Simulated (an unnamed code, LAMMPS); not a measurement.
# Glassy 29TiO2-71Al2O3 (mol %) (137 atoms): cheaper and dearer calculations compared, part 4 of 4

Aim: see how far forces, energy, pressure and gap of glassy 29TiO2-71Al2O3 (mol %) (137 atoms) move when the settings change, and what each change costs. A setting counts as converged where the r.m.s. difference of forces stays under 1 % of the r.m.s. force.

unnamed code; Kohn-Sham DFT, PBE, PAW (set soft_2), plane waves.

The cell: 9 Ti, 44 Al and 84 O. The quench rate of 100 K/ps far exceeds what a furnace or splat quench reaches. The starting topology of bonds comes from the classical model. Only the Γ point is sampled in the main run, in a cell whose shortest periodic width is 11 Å.

So far, gap on the k-mesh (eV): step 13 (the reference in detail) 2.22.

## 14. Distances and neighbours

Bonds and neighbours are counted at the geometry of the runs.

Density 3.38 g/cm³, 10.62 Å³ an atom.

g(r), total and by pair (bins of 0.2 Å):

```
r (Å)  total   O-O  O-Al  O-Ti  Al-Al  Al-Ti  Ti-Ti
 1.60   0.53  0.00  1.34  0.00   0.00   0.00   0.00
 1.80   3.04  0.00  6.48  6.06   0.00   0.00   0.00
 2.00   0.66  0.00  1.17  2.50   0.00   0.00   0.00
 2.20   0.22  0.00  0.36  0.95   0.00   0.00   0.00
 2.40   0.23  0.41  0.13  0.28   0.00   0.00   0.00
 2.60   1.06  2.36  0.16  0.22   0.85   0.00   0.00
 2.80   1.53  3.16  0.38  0.10   1.49   0.73   0.00
 3.00   1.31  2.11  0.54  0.25   2.30   0.98   1.61
 3.20   1.18  0.92  0.94  0.30   3.30   2.15   2.84
 3.40   0.95  0.63  1.00  0.66   1.08   3.54   1.19
 3.60   0.83  0.44  1.12  1.34   0.56   1.14   2.21
 3.80   0.81  0.42  1.17  1.27   0.58   0.69   0.95
 4.00   1.03  0.60  1.53  1.40   0.64   0.55   0.00
 4.20   1.01  0.64  1.36  1.43   0.75   0.84   0.78
 4.40   1.04  0.73  1.43  1.34   0.71   0.46   0.00
 4.60   1.14  1.20  1.11  1.51   0.78   1.11   0.00
 4.80   0.97  1.33  0.74  0.73   0.83   0.70   1.85
 5.00   0.89  1.18  0.60  0.77   1.08   0.70   1.12
 5.20   1.12  1.66  0.64  0.76   1.35   1.03   0.00
 5.40   1.06  1.21  0.93  0.63   1.15   1.65   0.98
 5.60   0.98  1.08  0.84  0.88   1.21   0.88   2.28
```

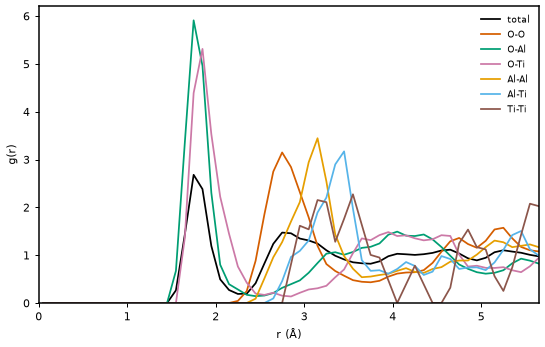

Pair distribution functions, lightly smoothed.

Bonds by pair of elements; cutoffs follow the first minimum of g(r), held within bounds set by covalent radii, and pairs that aren't listed don't count as bonded:

```
pair A-B  cutoff (Å)  bonds  mean length (Å)  spread (Å)  shortest (Å)  B about A  A about B
    O-Al        2.49    201             1.84       0.158          1.61       2.39       4.57
    O-Ti        2.64     48             1.95       0.187          1.72      0.571       5.33
```

How many atoms have how many bonded neighbours:

```csv
element,mean,2,3,4,5,6
Al,4.57,0,0,24,15,5
O,2.96,13,61,10,0,0
Ti,5.33,0,0,1,4,4
```

Bond angles (no mean is given where the spread exceeds 20°):

| angle | count | mean (°) | spread (°) |
| --- | --- | --- | --- |
| O-Al-O | 369 | - | - |
| Al-O-Al | 171 | 115 | 18 |
| O-Ti-O | 106 | - | - |
| Al-O-Ti | 77 | - | - |
| Ti-O-Ti | 8 | - | - |

Oxygen atoms by the number of network formers (Si, P, Ge, B, Al, As, Ga) bound to them:

```
network formers bound to O  O atoms  per cent
                         0        1       1.2
                         1       14      16.7
                         2       24      28.6
                         3       41      48.8
                         4        4       4.8
```

Network units: each former by its oxygen neighbours and how many of them bridge to another former:

| former | O neighbours | bridging O | atoms |
| --- | --- | --- | --- |
| Al | 4 | 2 | 2 |
| Al | 4 | 3 | 6 |
| Al | 4 | 4 | 16 |
| Al | 5 | 4 | 3 |
| Al | 5 | 5 | 12 |
| Al | 6 | 5 | 1 |
| Al | 6 | 6 | 4 |

Bond length by coordination (bonds to H left out):

```csv
element,coordination,atoms,mean bond length (Å)
Al,4,24,1.76
Al,5,15,1.89
Al,6,5,1.97
O,2,13,1.74
O,3,61,1.84
O,4,10,2.01
Ti,4,1,1.82
Ti,5,4,1.91
Ti,6,4,2.00
```

Rings of the network by King's shortest-path rule, up to 12 atoms, one path for each pair of neighbours; H, halogens, alkali and alkaline-earth atoms are left out, and the last column divides by all other atoms, bonded or not:

```csv
ring size (atoms),rings,per network atom
4,38,0.277
6,83,0.606
8,135,0.985
10,40,0.292
12,2,0.015
```

First main peaks of g(r), for some of the pairs, lie near 2.7 Å (O-O), 1.8 Å (O-Al), 1.8 Å (O-Ti), 3.1 Å (Al-Al) and 3.4 Å (Al-Ti). Counting bonds as in the table, 55 % of Al atoms have 4, 73 % of O atoms have 3 and 44 % of Ti atoms have 5 and as many 6 bonded neighbours. Counting bonds to Al alone, not to Ti, 29 % of the oxygens join two of these atoms and 17 % one; 49 % join three; 5 % join four; 1 % join none. The commonest Al unit has 4 oxygens, 4 of them shared with other formers (16 of 44 atoms). Rings of 8 atoms are the most common (45 % of those counted); sizes run from 4 to 12, where the search stops.

The surroundings of O109, which has 4 bonded neighbours where the commonest count for O is 3, nearest first, numbered as they follow in the input and with coordinates relative to it.

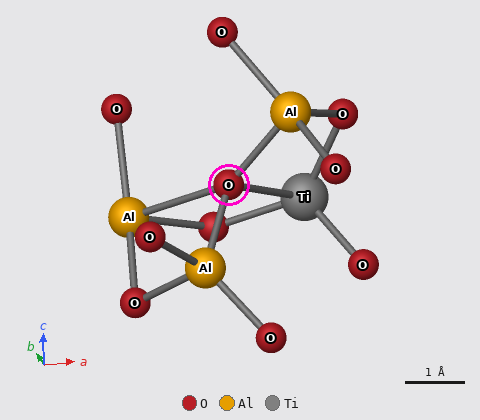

The atoms of the table, within 3.0 Å (arrows a, b, c point along x, y, z); some may hide others; the central atom is ringed.

| atom | x | y | z | distance (Å) | bonds | Löwdin charge (e) | Fx | Fy | Fz (eV/Å) |
| --- | --- | --- | --- | --- | --- | --- | --- | --- | --- |
| O109 | 0.00 | 0.00 | 0.00 | 0.00 | 4 | -0.83 | -1.02 | 0.73 | -1.07 |
| Al17 | -0.66 | -1.20 | -1.12 | 1.77 | 4 | 1.33 | -0.15 | -0.21 | 0.39 |
| Al30 | 1.03 | -0.52 | 1.36 | 1.78 | 6 | 1.26 | 0.88 | 0.32 | 1.65 |
| Al43 | -1.53 | 1.31 | -0.82 | 2.18 | 6 | 1.29 | -0.15 | -0.29 | 1.18 |
| Ti7 | 1.58 | 1.44 | -0.73 | 2.26 | 5 | 1.45 | 1.41 | -0.05 | -0.56 |
| O137 | 2.20 | 0.95 | 0.84 | 2.54 | 3 | -0.66 | -0.53 | -0.36 | 1.04 |
| O87 | -1.70 | -0.07 | -1.97 | 2.60 | 3 | -0.83 | -0.33 | 0.09 | -1.55 |
| O97 | 0.11 | 2.22 | -1.37 | 2.61 | 3 | -0.69 | -2.15 | 0.35 | -0.81 |
| O68 | 0.05 | 0.50 | 2.59 | 2.64 | 3 | -0.83 | 0.41 | 0.30 | -0.70 |
| O74 | 1.50 | -2.11 | 0.73 | 2.69 | 3 | -0.84 | 0.19 | -1.22 | -0.17 |
| O124 | -1.52 | 2.25 | 0.86 | 2.85 | 3 | -0.83 | 0.01 | -0.39 | -1.07 |
| O95 | 2.34 | 0.08 | -1.63 | 2.85 | 3 | -0.69 | 1.06 | -2.19 | -0.15 |
| O67 | -1.80 | -2.23 | -0.20 | 2.87 | 3 | -0.66 | 1.01 | 0.25 | 0.09 |
| O76 | 0.32 | -1.96 | -2.24 | 2.99 | 3 | -0.87 | 0.90 | -0.07 | -0.34 |

The column of bonds counts only the pairs O-Al within 2.49 Å, O-Ti within 2.64 Å; other neighbours, such as metal atoms beside each other in a compound, aren't counted, and periodic images can show an atom twice.

## 15. What came out

- free energy per atom: -685.9946 eV/atom
- pressure: 10.85 GPa
- r.m.s. force component: 1.056 eV/Å
- gap (highest filled to lowest empty level): 2.22 eV
- wall time of the 9 DFT runs: 29 min

Tightening the reference moves its forces by 0.071 % with a cutoff of 500 eV and 0.37 % with the k-mesh 2×2×2, within the tolerance. Of the other numerical variants, support functions low (0.10 %) stays within 1 % of the reference; cutoff 350 eV (1.1 %) lies over 1 %. Among the changes of functional, dispersion, potentials or spin set against this reference, functional HSE06 moves the forces most, by 119 meV/Å r.m.s. (11 %). At 137 atoms the run with support functions low takes roughly 5.1 times the time of plane waves (whose run also made extra analyses, so the like-for-like ratio is larger), in 16 SCF cycles against 11. Differences between support functions and plane waves include what basis error the plane-wave run still has. The gap changes by +1.73 eV with HSE06.

The highest filled and lowest empty levels differ by 2.22 eV (at Γ alone); a semilocal functional tends to put such gaps too low. In a disordered cell it changes from sample to sample, and tail or defect levels can set it. Counting bonds as in the table, 55 % of Al atoms have 4, 73 % of O atoms have 3 and 44 % of Ti atoms have 5 and as many 6 bonded neighbours.

**Limits.** The force components of 1.1 eV/Å r.m.s. hold both thermal displacement and the mismatch between the potential that made the cell and DFT. The classical run held zero pressure, yet DFT finds 11 GPa in this frame, which points to a density or bond lengths far off those of this functional.

Measured cost of this study's runs, whether or not they are used above (Ti9Al44O84, 137 atoms), on shared hosts:

| program | run | level | k-mesh | cutoff | hardware | wall time |
| --- | --- | --- | --- | --- | --- | --- |
| unnamed code | SCF and DOS | PBE | 1×1×1 | 420 eV | 8 threads of Arm Neoverse N1 | 46 s |
| unnamed code | SCF and DOS | PBE | 2×2×2 | 420 eV | 8 threads of Arm Neoverse N1 | 8 min |
| unnamed code | SCF and DOS | HSE06 | 1×1×1 | 420 eV | 8 threads of Arm Neoverse N1 | 11 min |
| unnamed code | SCF and DOS | r2SCAN+rVV10 | 1×1×1 | 500 eV | 8 threads of Arm Neoverse N1 | 2.8 min |
| unnamed code | SCF and DOS | LDA | 1×1×1 | 420 eV | 8 threads of Arm Neoverse N1 | 35 s |
| unnamed code | SCF and DOS | PBE, low-accuracy support functions | 1×1×1 | 420 eV | 8 threads of Arm Neoverse N1 | 3.9 min |
| unnamed code | SCF and DOS | PBE | 1×1×1 | 350 eV | 8 threads of Arm Neoverse N1 | 29 s |
| unnamed code | SCF and DOS | BLYP | 1×1×1 | 420 eV | 8 threads of Arm Neoverse N1 | 37 s |
| unnamed code | SCF and DOS | PBE | 1×1×1 | 500 eV | 8 threads of Arm Neoverse N1 | 45 s |

[Logs are printed without paths, hosts, clocks, repeated set-up lines and the standing remarks that a program may print on its own settings, such as how far it seeks lower states.]

[Hosts, paths, dates, database ids (printed as entryN), source tags and the programs' standing remarks are cut or masked in the printed files.]
